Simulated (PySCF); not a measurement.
GaMe3 (C3H9Ga).

Computed with PySCF, ωB97X/def2-TZVP, geometry: GFN2-xTB. No frequency check shows the geometry to be a minimum. GFN2-xTB bond lengths at metals and heavier atoms can be off by up to 0.1 Å and shapes distorted, which carries into these values.

Geometry (Å), atoms numbered from 1:

```
Ga1     -0.0004    0.0000   -0.0021
C2       1.1310    1.7049    0.0015
H3       2.1993    1.4793   -0.0564
H4       0.9596    2.2859    0.9126
H5       0.8755    2.3506   -0.8437
C6      -2.0414    0.1267    0.0015
H7      -2.4588   -0.3123    0.9126
H8      -2.4728   -0.4174   -0.8437
H9      -2.3802    1.1646   -0.0564
C10      0.9116   -1.8316    0.0015
H11      0.1821   -2.6440   -0.0564
H12      1.5005   -1.9736    0.9126
H13      1.5986   -1.9332   -0.8437
```

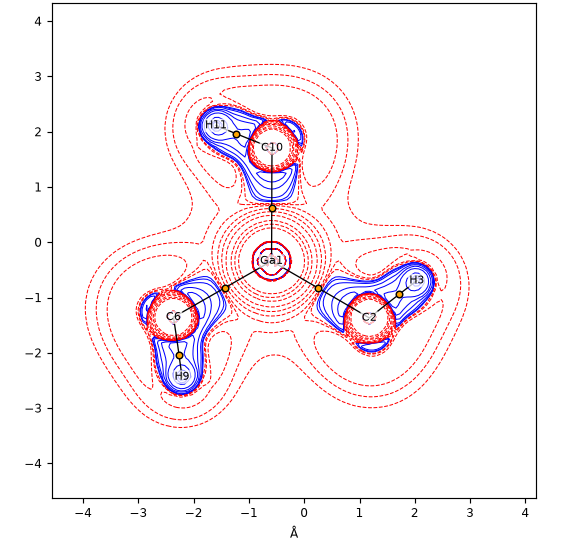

Negative Laplacian of the density (−∇²ρ) in the plane of Ga1, C2, H3, C6, H9, C10 and H11 (solid blue lines positive, dashed red lines negative, contours at ±0.02 to ±8 a.u.), with bond paths and bond critical points (dots).

Sort the bonds in the plane by the sign of ∇²ρ at their critical points.

Answer. Concentrated (∇²ρ < 0): C2–H3, C6–H9 and C10–H11 (−0.90 a.u.). Depleted (∇²ρ > 0): Ga1–C6 (+0.15 a.u., H = −0.037); Ga1–C10 and Ga1–C2 (+0.15 a.u., H = −0.037).

Where along C2–H3 does the critical point lie?

Answer. 0.69 Å from C2 and 0.40 Å from H3.

Run time: 32 s on 1 thread of Arm Neoverse V2, with other jobs on the host, peak memory 0.8 GiB.
